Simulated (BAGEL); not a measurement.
**CH2BF3O (SMILES OC(F)B(F)F): HF/def2-SVP (density fitting with qzvpp-jkfit)**

Aim: the vertical singlet–triplet gap of CH2BF3O at HF/def2-SVP (density fitting with qzvpp-jkfit), from 2 runs. 

The calculation is run with BAGEL 1.2.2.

2 further runs of the same task are left out: 1 that didn't finish, 1 set aside as unsound or not needed.

**1. The structure to begin with**

The species is CH2BF3O (8 atoms), meant as a singlet with charge 0. SMILES: `OC(F)B(F)F`. The shape is that of a PBE0-D4/def2-TZVP optimisation. This is one conformer, not always the lowest.

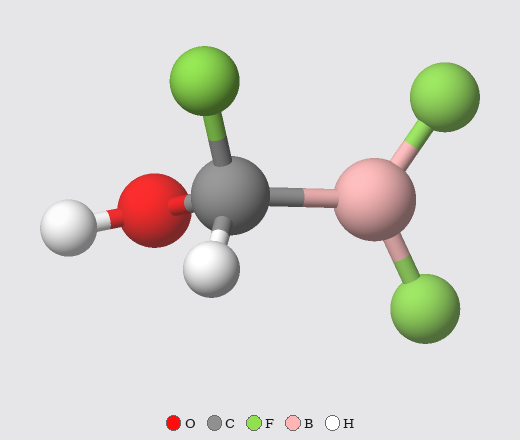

Viewed from a chosen angle; oxygen red, carbon grey, fluorine green, boron pink, hydrogen white.

**2. A single-point energy at HF/def2-SVP (density fitting with qzvpp-jkfit)**

input.json

```json
{ "bagel": [

{
  "title": "molecule",
  "basis": "svp",
  "df_basis": "qzvpp-jkfit",
  "angstrom": true,
  "geometry": [
    { "atom": "O", "xyz": [      -0.197300,      -1.323900,       0.466200 ] },
    { "atom": "C", "xyz": [       0.446500,      -0.164100,       0.086400 ] },
    { "atom": "F", "xyz": [       1.166700,       0.362800,       1.146700 ] },
    { "atom": "B", "xyz": [      -0.673500,       0.866000,      -0.392200 ] },
    { "atom": "F", "xyz": [      -1.258000,       0.689100,      -1.556000 ] },
    { "atom": "F", "xyz": [      -1.023000,       1.898300,       0.333000 ] },
    { "atom": "H", "xyz": [       0.445400,      -2.033100,       0.566400 ] },
    { "atom": "H", "xyz": [       1.185400,      -0.352200,      -0.706200 ] }
  ]
},

{ "title": "hf" },

{ "title": "print", "file": "orbitals.molden", "orbitals": true }

]}
```

Started as:

```bash
$ BAGEL_NUM_THREADS=1 BAGEL input.json > input.out
```

Log:

```text
* using 1 threads per process

  ===============================================================
  ===============================================================

  *** Geometry ***

  { "atom" : "O", "xyz" : [     -0.372843,     -2.501808,      0.880990 ] },
  { "atom" : "C", "xyz" : [      0.843763,     -0.310104,      0.163272 ] },
  { "atom" : "F", "xyz" : [      2.204743,      0.685593,      2.166949 ] },
  { "atom" : "B", "xyz" : [     -1.272731,      1.636503,     -0.741151 ] },
  { "atom" : "F", "xyz" : [     -2.377275,      1.302210,     -2.940414 ] },
  { "atom" : "F", "xyz" : [     -1.933190,      3.587267,      0.629279 ] },
  { "atom" : "H", "xyz" : [      0.841684,     -3.842002,      1.070341 ] },
  { "atom" : "H", "xyz" : [      2.240081,     -0.665562,     -1.334525 ] },

  Number of auxiliary basis functions:      494

  Since a DF basis is specified, we compute 2- and 3-index integrals:
    o Being stored without compression. Storage requirement is 0.035 GB

  Number of basis functions:       94
  Number of electrons      :       48

    * METHOD: MOLECULE                             0.21

  *** RHF ***

  === Nuclear Repulsion ===
   236.2151493908

      * DIIS with orbital gradients will be used.

  === RHF iteration (svp) ===
      0       -436.36153828          0.02124849           0.07
      1       -436.56629462          0.01371201           0.07
      2       -436.66827535          0.00127429           0.07
      3       -436.66982765          0.00027194           0.07
      4       -436.66988760          0.00007689           0.07
      5       -436.66989474          0.00002931           0.07
      6       -436.66989552          0.00001122           0.07
      7       -436.66989565          0.00000211           0.07
      8       -436.66989566          0.00000080           0.07
      9       -436.66989566          0.00000032           0.07
     10       -436.66989566          0.00000010           0.07
     11       -436.66989566          0.00000004           0.07
     12       -436.66989566          0.00000002           0.07
     13       -436.66989566          0.00000001           0.07
    * SCF iteration converged.

    * Permanent dipole moment:
           (   -0.622570,     0.709146,     0.516087) a.u.

    * METHOD: HF                                   1.08

    * METHOD: PRINT                                0.01

  ===============================================================
```

It took 1.5 s on 1 thread of Arm Neoverse V2, shared host; peak memory 0.13 GiB.

**3. The triplet, same level**

calc.json

```json
{ "bagel": [

{
  "title": "molecule",
  "basis": "svp",
  "df_basis": "qzvpp-jkfit",
  "angstrom": true,
  "geometry": [
    { "atom": "O", "xyz": [      -0.197300,      -1.323900,       0.466200 ] },
    { "atom": "C", "xyz": [       0.446500,      -0.164100,       0.086400 ] },
    { "atom": "F", "xyz": [       1.166700,       0.362800,       1.146700 ] },
    { "atom": "B", "xyz": [      -0.673500,       0.866000,      -0.392200 ] },
    { "atom": "F", "xyz": [      -1.258000,       0.689100,      -1.556000 ] },
    { "atom": "F", "xyz": [      -1.023000,       1.898300,       0.333000 ] },
    { "atom": "H", "xyz": [       0.445400,      -2.033100,       0.566400 ] },
    { "atom": "H", "xyz": [       1.185400,      -0.352200,      -0.706200 ] }
  ]
},

{
  "title": "uhf",
  "nopen": 2
},

{
  "title": "print",
  "file": "orbitals.molden",
  "orbitals": true
}

]}
```

Started as:

```bash
$ BAGEL_NUM_THREADS=1 BAGEL calc.json > calc.out
```

Log:

```text
* using 1 threads per process

  ===============================================================
  ===============================================================

  *** Geometry ***

  { "atom" : "O", "xyz" : [     -0.372843,     -2.501808,      0.880990 ] },
  { "atom" : "C", "xyz" : [      0.843763,     -0.310104,      0.163272 ] },
  { "atom" : "F", "xyz" : [      2.204743,      0.685593,      2.166949 ] },
  { "atom" : "B", "xyz" : [     -1.272731,      1.636503,     -0.741151 ] },
  { "atom" : "F", "xyz" : [     -2.377275,      1.302210,     -2.940414 ] },
  { "atom" : "F", "xyz" : [     -1.933190,      3.587267,      0.629279 ] },
  { "atom" : "H", "xyz" : [      0.841684,     -3.842002,      1.070341 ] },
  { "atom" : "H", "xyz" : [      2.240081,     -0.665562,     -1.334525 ] },

  Number of auxiliary basis functions:      494

  Since a DF basis is specified, we compute 2- and 3-index integrals:
    o Being stored without compression. Storage requirement is 0.035 GB

  Number of basis functions:       94
  Number of electrons      :       48

    * METHOD: MOLECULE                             0.21

  *** Open-shell HF ***

  === Nuclear Repulsion ===
   236.2151493908

      * DIIS with orbital gradients will be used.

  === UHF iteration (svp) ===
      0       -436.03716790          0.04222912           0.13
      1       -436.23790374          0.02983332           0.13
      2       -436.31368316          0.01982229           0.13
      3       -436.37121527          0.00184579           0.13
      4       -436.37510811          0.00139212           0.13
      5       -436.37779520          0.00102542           0.13
      6       -436.38076440          0.00065332           0.13
      7       -436.38209627          0.00034695           0.13
      8       -436.38228681          0.00022268           0.13
      9       -436.38238880          0.00011815           0.13
     10       -436.38241496          0.00005713           0.13
     11       -436.38242044          0.00002461           0.13
     12       -436.38242131          0.00001158           0.13
     13       -436.38242151          0.00000609           0.13
     14       -436.38242158          0.00000334           0.13
     15       -436.38242160          0.00000178           0.13
     16       -436.38242161          0.00000121           0.13
     17       -436.38242161          0.00000087           0.13
     18       -436.38242161          0.00000049           0.13
     19       -436.38242161          0.00000026           0.14
     20       -436.38242161          0.00000015           0.13
     21       -436.38242161          0.00000009           0.13
     22       -436.38242161          0.00000005           0.13
     23       -436.38242161          0.00000003           0.13
     24       -436.38242161          0.00000002           0.13
     25       -436.38242161          0.00000001           0.13
     26       -436.38242161          0.00000001           0.13
    * SCF iteration converged.

    * S^2 (UHF) is 2.0103

    * Permanent dipole moment:
           (   -1.509441,     1.519455,     0.051965) a.u.

    * METHOD: UHF                                  3.74

    * METHOD: PRINT                                0.01

  ===============================================================
```

Run time: 4.2 s. Hardware: 1 thread of Arm Neoverse V2, shared host; peak memory 0.13 GiB.

**4. What came out**

Level: HF/def2-SVP (density fitting with qzvpp-jkfit).

```
                                        quantity          value
                           singlet: total energy  -436.66990 Eh
                          singlet: dipole moment         2.73 D
                            singlet: HOMO energy      -13.59 eV
                            singlet: LUMO energy        3.45 eV
                          singlet: HOMO–LUMO gap       17.04 eV
                           triplet: total energy  -436.38242 Eh
                          triplet: dipole moment         5.45 D
                                   triplet: ⟨S²⟩          2.010
vertical energy of the triplet above the singlet       7.823 eV
```

At this shape the triplet lies 7.82 eV (755 kJ/mol) above the singlet.
